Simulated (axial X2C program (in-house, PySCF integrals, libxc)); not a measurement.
**Relativistic diatomic calculation, with input and output: NiS⁺**

System: NiS⁺, single determinant with Ω = 3/2.
Method: PBE0, two-component X2C with atomic mean-field Coulomb and Gaunt terms, Ni dyall-cv3z, S dyall-av3z (cores contracted) (axial X2C program (in-house, PySCF integrals, libxc)).

### Input
```
{"zs": [28, 16], "q": 1, "bas": ["dyall-cv3z", "dyall-av3z"], "levels": ["PBE0", "HF", "PBE50"], "cc": true, "r0": 1.95, "thr": -2.0, "nmax": 90, "npts": 10, "nst": 2, "ntry": 6}
```

The line is the task of a batch: nuclear charges, charge, bases, the levels to run, a first guess of the distance and further settings. This report covers PBE0 with spin-orbit coupling. The log is that of the reference distance 2.053 Å, started from orbitals converged before.

The run was one of a batch that the task file lists, launched with:
```bash
python <driver script> task.json out
```

### Output
```
two-component X2C + atomic mean field  PBE0
basis functions 167  fitting functions 915  grid points 5080
iter        total energy     max residual
   1      -1918.764214573     9.03e-05
   2      -1918.764214614     1.44e-04
   3      -1918.764214652     1.44e-04
   4      -1918.764214734     2.28e-05
   5      -1918.764214740     1.85e-05
converged
one-electron -2881.16015849  Coulomb 936.55849291  exact exchange -21.81759647  xc functional -67.31037763  nuclear repulsion 115.47559206  atomic mean-field constant -0.51016712
```

### The points of the curve

| R (Å) | E (hartree) | dipole (D; origin at the first atom, positive when the second is positive) | highest filled (eV) | lowest empty (eV) |
| --- | --- | --- | --- | --- |
| 1.930 | −1918.760375 | 1.03 | −14.70 | −10.49 |
| 1.991 | −1918.763459 | 1.19 | −14.48 | −10.49 |
| 2.053 | −1918.764215 | 1.36 | −14.27 | −10.48 |
| 2.125 | −1918.762958 | 1.58 | −14.03 | −10.47 |
| 2.197 | −1918.760119 | 1.80 | −13.79 | −10.44 |

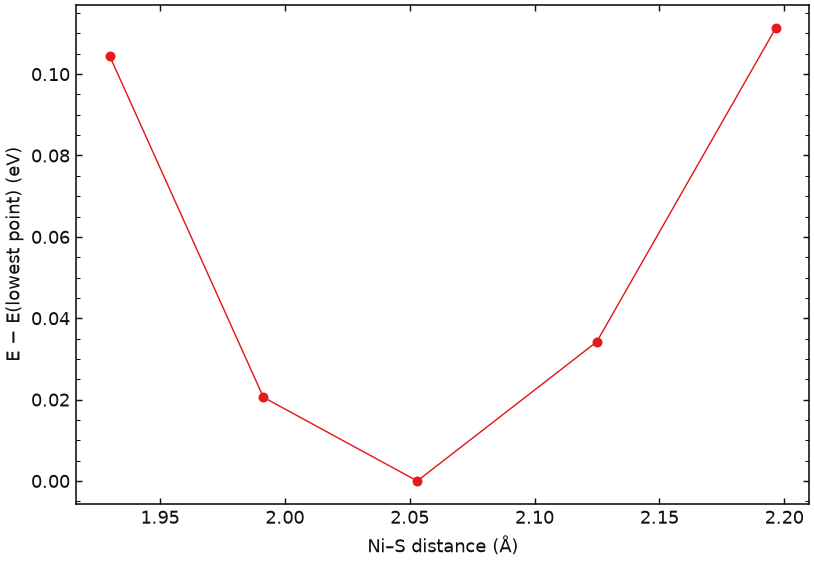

Fig. 1: Energy at 5 bond lengths, for one set of occupations held fixed; the line joins the points. A polynomial of degree 3 through 5 points gives rₑ = 2.046 Å, ωₑ = 408.5 cm⁻¹ and Bₑ = 0.1954 cm⁻¹. The minimum lies 2.55 eV below Ni⁺ + S, each computed as one determinant at the same level.

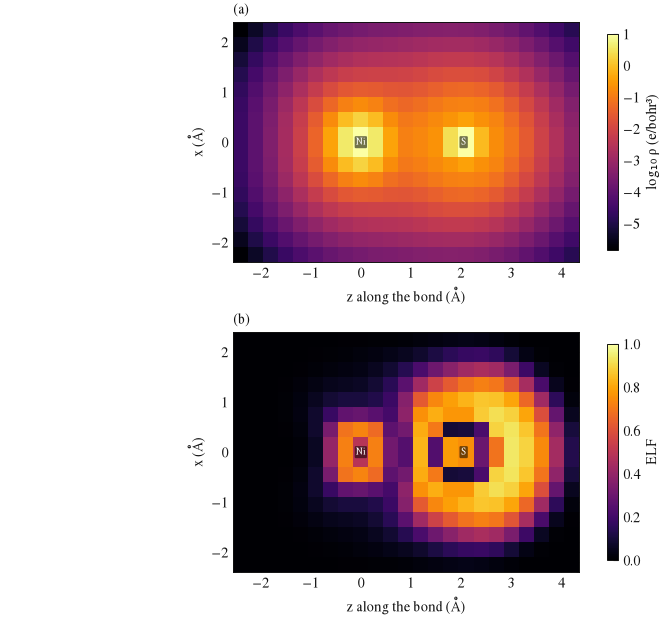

Fig. 2: (a) electron density on a logarithmic scale; (b) electron localisation function, in a plane that holds the axis, at 2.05 Å, on points 0.3 Å apart (one half computed, the other mirrored); the structure near the nuclei is finer than these points.

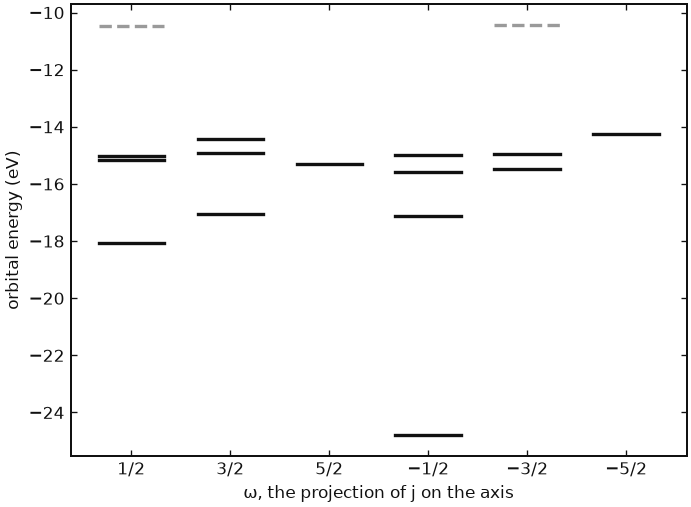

Fig. 3: Orbital energies near the frontier at 2.05 Å, filled (solid) and empty (dashed). The highest filled spinor (−5/2; 100 % Ni d) lies at −14.27 eV, the lowest empty one (1/2; 75 % S p, 18 % Ni d) at −10.48 eV.

### Results in brief

- outcome: converged
- bond length rₑ: 2.046 Å
- ωₑ: 408.5 cm⁻¹
- energy at the minimum: −1918.76422 hartree
- depth below the fragments: 2.55 eV
- hardware: 1 thread of Arm Neoverse V2, 24 GiB of memory available, shared host
- wall time: 4.2 s
- peak memory: 0.94 GiB

### Remarks

Caveats: 5 of the 10 points asked for were kept.
